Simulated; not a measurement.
GaH4OF: geometry relaxation

GaH4OF, computed with RHF/def2-SVP.

The input holds or restrains some coordinates. It belongs to a series of runs on one base structure; here: pulled along the bonds that form and break, towards end B.

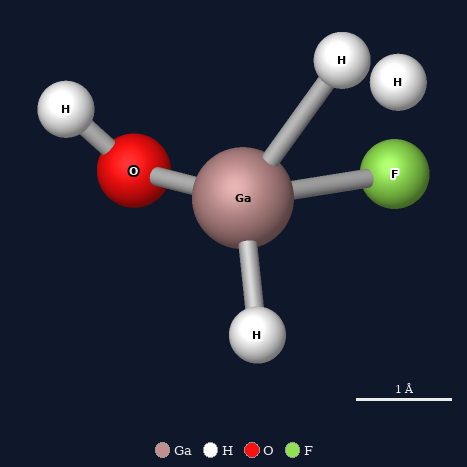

**Figure 1.** The structure as given in the input (ball-and-stick view, seen at a tilt). Sticks mark near contacts.

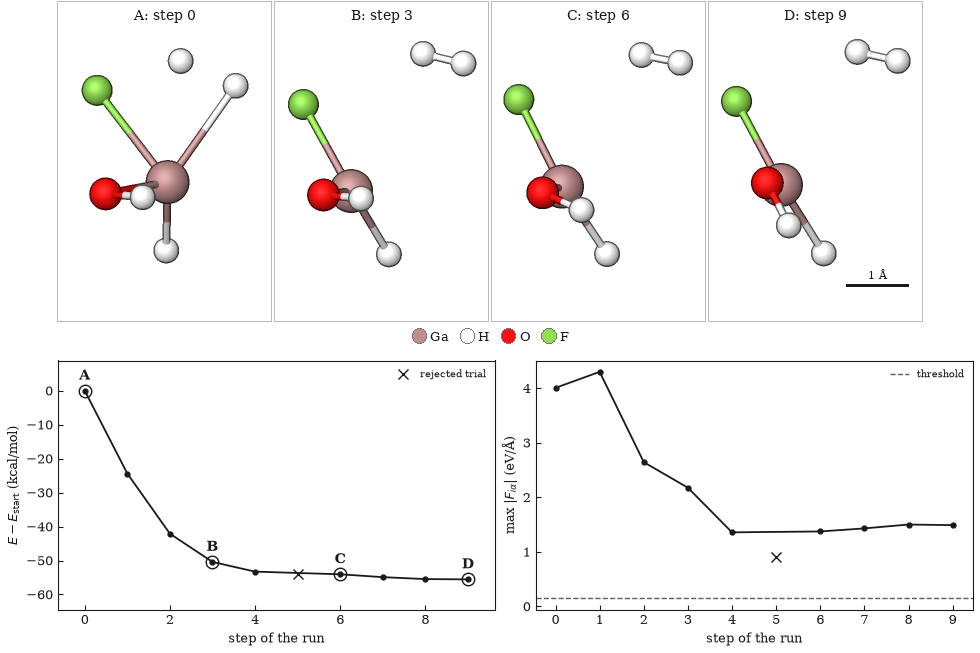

**Figure 2.** Frames of the restrained relaxation (ball-and-stick view, seen at an oblique angle) above the curves, on which the letters mark them (the first geometry is step 0 here and step 1 in the log).

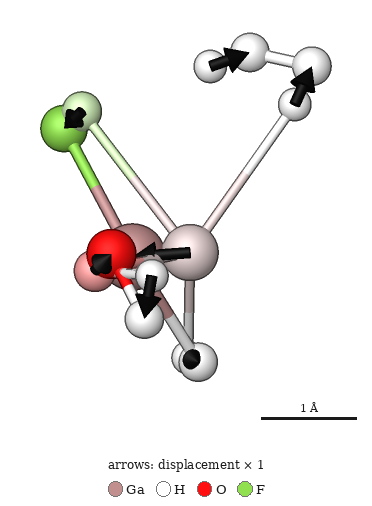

**Figure 3.** Start (faint) and end (solid) with the displacements as black arrows, at true length (ball-and-stick view, seen at an oblique angle). The two geometries are laid on each other by the best rigid fit. After 9 geometry steps the energy has fallen by 55.6 kcal/mol. Largest force component: 4 eV/Å at the start, 1.5 eV/Å at the end. The line search rejected the trial step at point 5 (counted from 0) and went back. Ga1 moves most after the best rigid fit: 0.61 Å. By element the largest moves are Ga 0.61 Å, H 0.46 Å, O 0.33 Å, F 0.30 Å. Distances before and after: Ga1–H2 1.920 → 2.771 Å, H2–H7 1.028 → 0.713 Å, Ga1–F6 2.000 → 1.722 Å, O4–H5 1.010 → 0.944 Å. New bonds form: H2–H7 (1.03 → 0.71 Å). Among the angles that change: O4–Ga1–F6 92.8° → 112.8°, H3–Ga1–F6 105.4° → 120.0°, Ga1–O4–H5 109.5° → 121.2°. (Atoms are counted from 1 in the order of the input.)

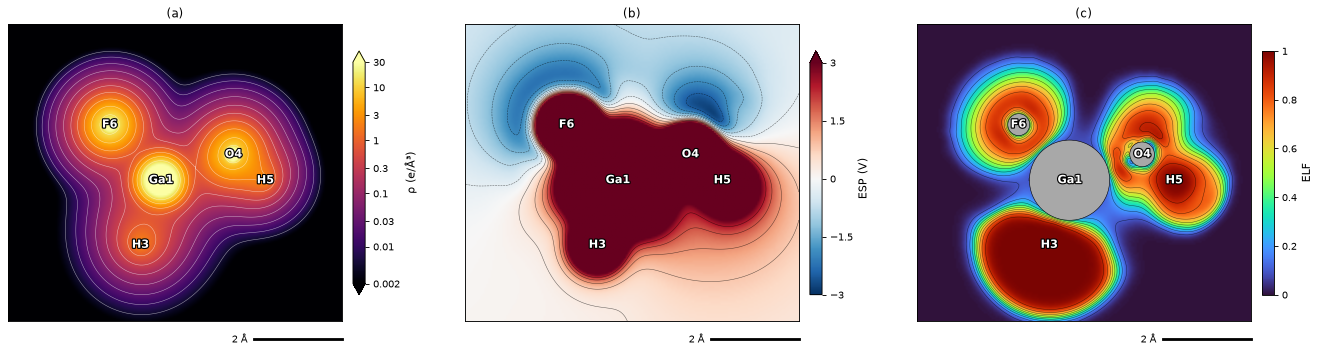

**Figure 4.** (a) total electron density; (b) electrostatic potential; (c) ELF on the plane of atoms H3, Ga1 and O4. Grey discs, where drawn, cover atomic cores. Atoms in the plane: Ga, H, O and F. Ga–O (1.76 Å): ρ at the midpoint is about 0.93 e/Å³; the ELF peaks at about 0.85 in the valence shell of O, 0.6 Å from its nucleus, and is about 0.25 at the midpoint. Ga–H (1.55 Å): ρ is about 0.99 e/Å³ halfway, with its minimum of 0.8 e/Å³ about 0.9 Å from Ga; the ELF climbs to about 1 towards the hydrogen.

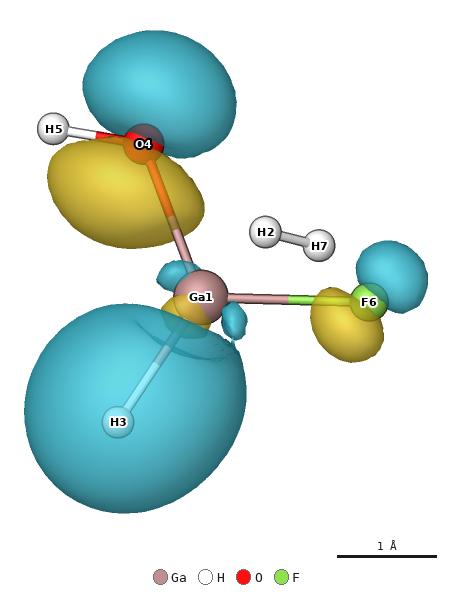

**Figure 5.** The HOMO at ±0.15 Å⁻³ᐟ² (yellow and cyan are the two phases), seen at an oblique angle. Its weight (Hirshfeld) is mainly on O4 (35 %), H3 (35 %) and Ga1 (25 %). Its energy is −12.94 eV.

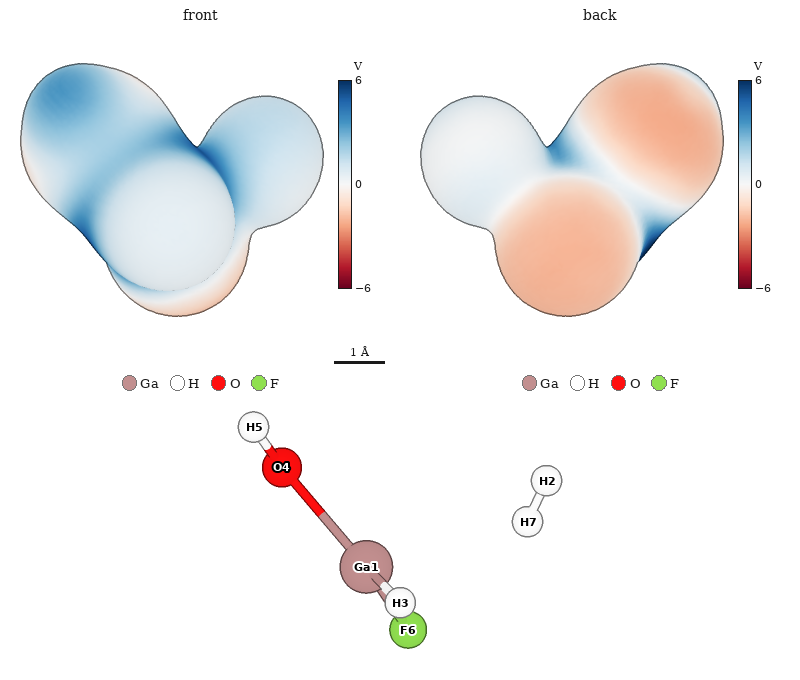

**Figure 6.** The molecular electrostatic potential painted on the density surface at 0.004 e/bohr³, seen at a tilt and from behind; the colour scale runs from red (negative) to blue (positive). The bare structure is drawn below in the same view.

The input and output of the run follow.

**Input file**
```yaml
crystal:
  periodic: [false, false, false]
  atoms:
    - { symbol: Ga, position_ang: [0.0, 0.0, 0.0] }
    - { symbol: H, position_ang: [0.0, 0.0, 1.92] }
    - { symbol: H, position_ang: [1.3596, 0.0, -0.785] }
    - { symbol: O, position_ang: [-1.5501, 0.0, -0.895] }
    - { symbol: H, position_ang: [-2.0598, -0.8467, -0.6865] }
    - { symbol: F, position_ang: [-0.2501, 1.8814, 0.6306] }
    - { symbol: H, position_ang: [-0.134, 1.0079, 1.7717] }
basis:
  gaussian: { orbitals: def2-SVP }
hamiltonian:
  xc: hf
relax:
  f_tol: 0.15
  max_steps: 25
  restrain:
    - { distance: [0, 5], at: 1.7, k: 30.0 }
    - { distance: [6, 1], at: 0.66, k: 30.0 }
    - { distance: [0, 1], at: 2.77, k: 30.0 }
    - { distance: [6, 5], at: 2.12, k: 30.0 }
output:
  orbitals: {}
```

Run as:
```bash
dft run input.yaml --threads 1 --pin off --max-ram 2048MiB --backend cpu --events-out ev --progress --plain --runs-dir out
```

**The program's output**
```
The last accepted step is kept in [file] (removed where the run ends without a failure and the disk answers)
Engine: dft, aarch64-unknown-linux-gnu
Functional definition: HF
  exchange = exact_x
  correlation = 0
841 factors; integrals over basis functions are off by at most 6.3e-4 eV
mean field evaluation 1: about -57123.8503 eV, gradient 4.6e1 eV
mean field evaluation 2: about -57123.8807 eV, gradient 4.7e1 eV
mean field evaluation 4: about -57128.3204 eV, gradient 2.4e0 eV
mean field evaluation 8: about -57128.3519 eV, gradient 5.6e-2 eV
mean field -57128.35190235 eV, -2099.4282094236 hartree, gradient 1.9e-5 eV, S^2 0.000000; 0 other end points of the search recorded, 0 dependent functions left out
the calculation of the forces begins
reference -57128.35190235 eV, -2099.4282094236 hartree; 26, 26 occupied and 54, 54 virtual orbitals, 841 factors
relax step   1: F+E_penalty+E_count = -57128.35190235 eV  Δ(F+E_penalty+E_count) = +0.000e0 eV  max|allowed force component| = 4.006e0 eV/Å  E_restraint = 21.11406751 eV  max|allowed force component, restraints' pulls added| = 2.488e1 eV/Å  Δτ_max = 0.0000 Å  (36 SCF iters, accepted)
  distance Ga 0 - F 5 = 2.0000 Å
  distance H 6 - H 1 = 1.0275 Å
  distance Ga 0 - H 1 = 1.9200 Å
  distance H 6 - F 5 = 1.4417 Å
these checks for a lower state are left out or cut short: starts, cluster_reference, orbital_swaps, neighbouring_geometries, increment
841 factors; integrals over basis functions are off by at most 4.5e-4 eV
mean field evaluation 16: about -57129.4093 eV, gradient 5.3e-1 eV
mean field -57129.40975961 eV, -2099.4670849607 hartree, gradient 4.8e-5 eV, S^2 0.000000; 0 other end points of the search recorded, 0 dependent functions left out
[... from here on the field's lines of each further geometry are left out, up to the last ...]
relax step   2: F+E_penalty+E_count = -57129.40975961 eV  Δ(F+E_penalty+E_count) = -1.058e0 eV  max|allowed force component| = 4.300e0 eV/Å  E_restraint = 7.78515168 eV  max|allowed force component, restraints' pulls added| = 1.446e1 eV/Å  Δτ_max = 0.1978 Å  (40 SCF iters, accepted)
relax step   3: F+E_penalty+E_count = -57130.17764794 eV  Δ(F+E_penalty+E_count) = -7.679e-1 eV  max|allowed force component| = 2.644e0 eV/Å  E_restraint = 1.21978644 eV  max|allowed force component, restraints' pulls added| = 7.565e0 eV/Å  Δτ_max = 0.1948 Å  (32 SCF iters, accepted)
relax step   4: F+E_penalty+E_count = -57130.53814925 eV  Δ(F+E_penalty+E_count) = -3.605e-1 eV  max|allowed force component| = 2.176e0 eV/Å  E_restraint = 0.03069604 eV  max|allowed force component, restraints' pulls added| = 1.150e0 eV/Å  Δτ_max = 0.1945 Å  (32 SCF iters, accepted)
relax step   5: F+E_penalty+E_count = -57130.66214958 eV  Δ(F+E_penalty+E_count) = -1.240e-1 eV  max|allowed force component| = 1.358e0 eV/Å  E_restraint = 0.05250217 eV  max|allowed force component, restraints' pulls added| = 4.047e-1 eV/Å  Δτ_max = 0.1997 Å  (30 SCF iters, accepted)
relax step   6: F+E_penalty+E_count = -57130.69433620 eV  Δ(F+E_penalty+E_count) = -3.219e-2 eV  max|allowed force component| = 8.976e-1 eV/Å  E_restraint = 0.19785357 eV  max|allowed force component, restraints' pulls added| = 3.792e0 eV/Å  Δτ_max = 0.1713 Å  (33 SCF iters, rejected (line search))
relax step   7: F+E_penalty+E_count = -57130.69623206 eV  Δ(F+E_penalty+E_count) = -3.408e-2 eV  max|allowed force component| = 1.374e0 eV/Å  E_restraint = 0.05393801 eV  max|allowed force component, restraints' pulls added| = 3.213e-1 eV/Å  Δτ_max = 0.0856 Å  (33 SCF iters, accepted)
relax step   8: F+E_penalty+E_count = -57130.73241863 eV  Δ(F+E_penalty+E_count) = -3.619e-2 eV  max|allowed force component| = 1.430e0 eV/Å  E_restraint = 0.05336703 eV  max|allowed force component, restraints' pulls added| = 4.658e-1 eV/Å  Δτ_max = 0.0999 Å  (31 SCF iters, accepted)
relax step   9: F+E_penalty+E_count = -57130.75716579 eV  Δ(F+E_penalty+E_count) = -2.475e-2 eV  max|allowed force component| = 1.501e0 eV/Å  E_restraint = 0.05003699 eV  max|allowed force component, restraints' pulls added| = 3.284e-1 eV/Å  Δτ_max = 0.1498 Å  (32 SCF iters, accepted)
the calculation of the forces begins
reference -57130.76115090 eV, -2099.5167476748 hartree; 26, 26 occupied and 54, 54 virtual orbitals, 841 factors
relax step  10: F+E_penalty+E_count = -57130.76115090 eV  Δ(F+E_penalty+E_count) = -3.985e-3 eV  max|allowed force component| = 1.490e0 eV/Å  E_restraint = 0.05026379 eV  max|allowed force component, restraints' pulls added| = 3.831e-2 eV/Å  Δτ_max = 0.0581 Å  (32 SCF iters, accepted)
  distance Ga 0 - F 5 = 1.7220 Å
  distance H 6 - H 1 = 0.7125 Å
  distance Ga 0 - H 1 = 2.7712 Å
  distance H 6 - F 5 = 2.1303 Å
841 factors; integrals over basis functions are off by at most 3.6e-4 eV
mean field -57130.76115090 eV, -2099.5167476748 hartree, gradient 3.5e-5 eV, S^2 0.000000; 1 other end points of the search recorded, 0 dependent functions left out
the calculation of the forces begins
reference -57130.76115090 eV, -2099.5167476748 hartree; 26, 26 occupied and 54, 54 virtual orbitals, 841 factors
Total energy: -57130.76115090 eV, -2099.5167476748 hartree
Atom 0 at    -0.113848     0.460138    -0.378691 Å, force    -0.008120    -0.583112    -0.333612 eV/Å
Atom 1 at     0.007405     0.122804     2.369236 Å, force     0.069550    -1.490204     0.555609 eV/Å
Atom 2 at     1.223661    -0.218294    -0.770098 Å, force     0.001822    -0.005452     0.001225 eV/Å
Atom 3 at    -1.739703    -0.142605    -0.684373 Å, force    -0.002495    -0.035188    -0.008280 eV/Å
Atom 4 at    -1.881777    -0.978839    -1.098187 Å, force     0.007675     0.038314     0.011429 eV/Å
Atom 5 at    -0.106700     2.004429     0.383096 Å, force    -0.014471     0.766249     0.033689 eV/Å
Atom 6 at    -0.023439     0.794968     2.134817 Å, force    -0.053961     1.309393    -0.260059 eV/Å
Dipole moment:     0.237543    -0.604543    -0.268185 e Å
```

**Trajectory as extended XYZ (Å, eV, eV/Å), 10 frames, from step=1 to step=10**
```
7
Properties=species:S:1:pos:R:3:forces:R:3 step=1 energy=-57128.35190
Ga    0.0000    0.0000    0.0000   -0.2065   3.6213  -0.7464
H     0.0000    0.0000    1.9200   -0.2965   1.6265  -0.1773
H     1.3596    0.0000   -0.7850   -0.0053  -0.7148   0.6336
O    -1.5501    0.0000   -0.8950   -1.3222  -4.0059   1.5287
H    -2.0598   -0.8467   -0.6865    1.0948   2.6916  -1.0292
F    -0.2501    1.8814    0.6306    0.5515  -1.4773   0.8522
H    -0.1340    1.0079    1.7717    0.1843  -1.7413  -1.0616
7
Properties=species:S:1:pos:R:3:forces:R:3 step=2 energy=-57129.40976
Ga    0.0011    0.1028   -0.1531   -0.6184   4.2996  -0.0451
H    -0.0104    0.0699    2.1047   -0.1837   1.2580  -0.2850
H     1.3708   -0.0078   -0.7875    0.6906  -0.7964   0.2639
O    -1.5793   -0.0216   -0.9024   -1.0097  -2.6199   0.7762
H    -2.0567   -0.8388   -0.6903    0.2714   1.2321  -0.6802
F    -0.2451    1.8796    0.5193    0.6276  -1.4718  -0.6676
H    -0.1148    0.8585    1.8650    0.2223  -1.9014   0.6378
7
Properties=species:S:1:pos:R:3:forces:R:3 step=3 energy=-57130.17765
Ga   -0.0091    0.2373   -0.2935   -0.1488   2.6442  -0.1420
H    -0.0165    0.0917    2.2373    0.3047  -2.3586   0.8959
H     1.3907   -0.0253   -0.7854    0.6607  -0.7133   0.1195
O    -1.6048   -0.0492   -0.9051   -0.5651  -0.8929   0.0147
H    -2.0597   -0.8403   -0.6935   -0.4423  -0.3488  -0.2030
F    -0.2332    1.8803    0.3815    0.4703  -0.3520  -0.1834
H    -0.1017    0.7482    2.0147   -0.2794   2.0214  -0.5016
7
Properties=species:S:1:pos:R:3:forces:R:3 step=4 energy=-57130.53815
Ga   -0.0256    0.3880   -0.4154    0.1934  -0.4178  -0.8702
H    -0.0167    0.0670    2.3191    0.2862  -2.1757   0.8037
H     1.4473   -0.0804   -0.7789   -0.6919  -0.0842   0.2093
O    -1.6579   -0.0808   -0.9152    0.4911  -0.0428   0.1010
H    -2.0750   -0.8897   -0.6931   -0.1578  -0.3768  -0.0640
F    -0.2017    1.9165    0.3462    0.1515   1.1265   0.3271
H    -0.1048    0.7220    2.0931   -0.2725   1.9708  -0.5069
7
Properties=species:S:1:pos:R:3:forces:R:3 step=5 energy=-57130.66215
Ga   -0.0492    0.5122   -0.4233    0.2487  -0.7533  -0.4150
H    -0.1188    0.0497    2.3060   -0.1298  -1.3577   0.4857
H     1.2857   -0.1967   -0.7953   -0.0013   0.2005   0.1240
O    -1.6264   -0.0932   -0.8788   -0.4047   0.0100   0.0380
H    -1.9341   -0.9669   -0.7181   -0.0076  -0.1672  -0.1278
F    -0.1725    2.0195    0.3941    0.1604   0.8939   0.0702
H    -0.0192    0.7180    2.0711    0.1343   1.1739  -0.1751
7
Properties=species:S:1:pos:R:3:forces:R:3 step=6 energy=-57130.69434 accepted=F
Ga   -0.0367    0.4647   -0.4294   -0.2689  -0.5567  -0.4634
H     0.0332    0.0375    2.3062   -0.2743   0.6949  -0.1118
H     1.3400   -0.1613   -0.7920   -0.1175   0.0163   0.0814
O    -1.6582   -0.0858   -0.8831    0.2452   0.0637   0.1934
H    -1.9937   -0.9535   -0.7375    0.0409  -0.0987  -0.1247
F    -0.1388    1.9870    0.3747    0.0845   0.7782   0.0377
H    -0.1803    0.7540    2.1169    0.2902  -0.8976   0.3874
7
Properties=species:S:1:pos:R:3:forces:R:3 step=7 energy=-57130.69623
Ga   -0.0674    0.4988   -0.4137    0.1100  -0.6848  -0.4167
H    -0.0718    0.0650    2.3227   -0.0565  -1.3743   0.4832
H     1.2716   -0.1967   -0.7801    0.0214   0.1115   0.0956
O    -1.6559   -0.0919   -0.8679   -0.3213  -0.1121   0.1331
H    -1.9374   -0.9902   -0.8004    0.0916   0.0533  -0.1476
F    -0.1520    2.0150    0.3966    0.0929   0.8188   0.0369
H    -0.0215    0.7425    2.0986    0.0619   1.1876  -0.1845
7
Properties=species:S:1:pos:R:3:forces:R:3 step=8 energy=-57130.73242
Ga   -0.0830    0.4870   -0.4075    0.0260  -0.6053  -0.3538
H    -0.0408    0.0800    2.3334    0.0149  -1.4303   0.5055
H     1.2600   -0.1937   -0.7748    0.0174   0.0205   0.0354
O    -1.6955   -0.0921   -0.7998   -0.2643  -0.4658   0.0813
H    -1.9196   -1.0105   -0.8965    0.1800   0.4537  -0.0719
F    -0.1155    2.0134    0.3902    0.0323   0.7802   0.0147
H    -0.0401    0.7585    2.1109   -0.0062   1.2470  -0.2111
7
Properties=species:S:1:pos:R:3:forces:R:3 step=9 energy=-57130.75717
Ga   -0.1049    0.4669   -0.3908    0.0134  -0.5721  -0.3014
H     0.0031    0.1085    2.3548    0.1163  -1.5010   0.5571
H     1.2408   -0.2014   -0.7704   -0.0149  -0.0317  -0.0192
O    -1.7348   -0.1243   -0.6948   -0.0578  -0.3284  -0.0980
H    -1.8922   -0.9927   -1.0427    0.0696   0.3224   0.0888
F    -0.0913    2.0071    0.3793   -0.0248   0.7875   0.0319
H    -0.0550    0.7785    2.1203   -0.1016   1.3233  -0.2592
7
Properties=species:S:1:pos:R:3:forces:R:3 step=10 energy=-57130.76115
Ga   -0.1138    0.4601   -0.3787   -0.0081  -0.5831  -0.3336
H     0.0074    0.1228    2.3692    0.0696  -1.4902   0.5556
H     1.2237   -0.2183   -0.7701    0.0018  -0.0055   0.0012
O    -1.7397   -0.1426   -0.6844   -0.0025  -0.0352  -0.0083
H    -1.8818   -0.9788   -1.0982    0.0077   0.0383   0.0114
F    -0.1067    2.0044    0.3831   -0.0145   0.7662   0.0337
H    -0.0234    0.7950    2.1348   -0.0540   1.3094  -0.2601
```

**Summary**

- outcome: converged under the restraints of the input
- total energy: −57130.7612 eV
- mean-field energy: −57130.7612 eV
- largest force (length of the vector) at the end, held atoms and coordinates included: 1.592 eV/Å
- hardware: 1 thread of Arm Neoverse N1, 24 GiB of memory available, shared host
- wall time: 27 s
- peak memory: 0.15 GiB
